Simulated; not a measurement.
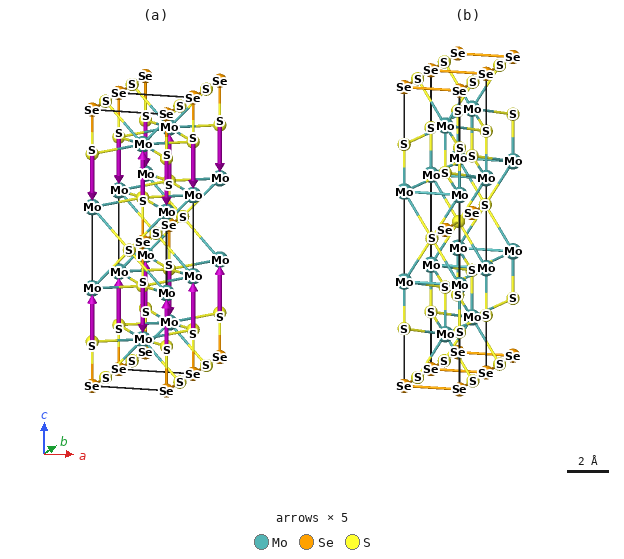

The structure of solid Mo$_{2}$SeS$_{3}$ (built on the Sr2PdO3-71 type type) before (left) and after (right) a relaxation, at one scale. The purple arrows give the displacements (the part carried along by the change of the cell is left out), magnified 5 times.

A ball-and-stick model of the conventional cell (2 times the calculation's cell), repeated 1 × 2 × 1 with one cell outlined, seen from a free direction. Lengths and directions refer to the drawn axes.

Method: DFT, PBEsol, plane waves, PAW.

Input file:
```yaml
crystal:
  lattice:
    - [-1.92786456, 2.18137572, 6.9764385]
    - [1.92786456, -2.18137572, 6.9764385]
    - [1.92786456, 2.18137572, -6.9764385]
  atoms:
    - { symbol: Mo, position: [0.64700792, 0.64700792, 0.0] }
    - { symbol: Mo, position: [0.35299208, 0.35299208, 0.0] }
    - { symbol: Se, position: [0.0, 0.0, 0.0] }
    - { symbol: S, position: [0.8398311, 0.8398311, 0.0] }
    - { symbol: S, position: [0.16016889, 0.16016889, 0.0] }
    - { symbol: S, position: [0.5, 0.0, 0.5] }
kpoints:
  mp_grid: { grid: [8, 8, 8] }
hamiltonian:
  xc: pbesol
scf:
  occupations: { method: fermi_dirac, width: 0.03 }
relax:
  f_tol: 0.01
  cell: {}
  max_steps: 120
output:
  write_density: true
  write_potential: true
  elf: true
  volumetric_format: npy
```

Command:
```bash
dft run input.yaml --threads 2 --pin off --max-ram 2211MiB --backend cpu --events-out ev --progress --plain --runs-dir out
```

Question: What changed between the two?

Answer: The energy falls by 871 meV per atom in 10 accepted moves (11 points after the start). The largest force component goes from 3.3 to 0.004 eV/Å. The pressure goes from −8.57 to −0.01 GPa. The SCF was repeated once at an unchanged geometry on a basis and grid sized afresh for the cell, which shifted the energy by 0.1 meV per atom at most. The largest moves relative to the cell, 0.48 Å, are those of S4 and S5. S5 goes along +c. Largest moves by element: S 0.48 Å, Mo 0.06 Å. Se stays in place. Cell: a 3.856 → 2.870 Å (−25.6 %), b 4.363 → 4.379 Å (+0.4 %), c 13.953 → 15.088 Å (+8.1 %). Volume −19.2 %. Near-neighbour distances that change, for instance: Se3–Se3 3.856 → 2.870 Å, S4–S4 3.856 → 2.870 Å, Mo1–Mo1 3.856 → 2.870 Å, Se3–S4 2.235 → 2.892 Å. Bond angles that change, for instance: Mo1–S6–Mo1 86.4° → 64.5°, Mo1–S6–Mo2 93.6° → 115.5°, Mo1–S5–Mo1 172.8° → 153.4°. The space group stays Immm (No. 71). The run took 58 s on 2 threads of AMD EPYC 9R45 96-Core Processor (Zen 5), with other jobs on the host, peak memory 0.73 GiB.
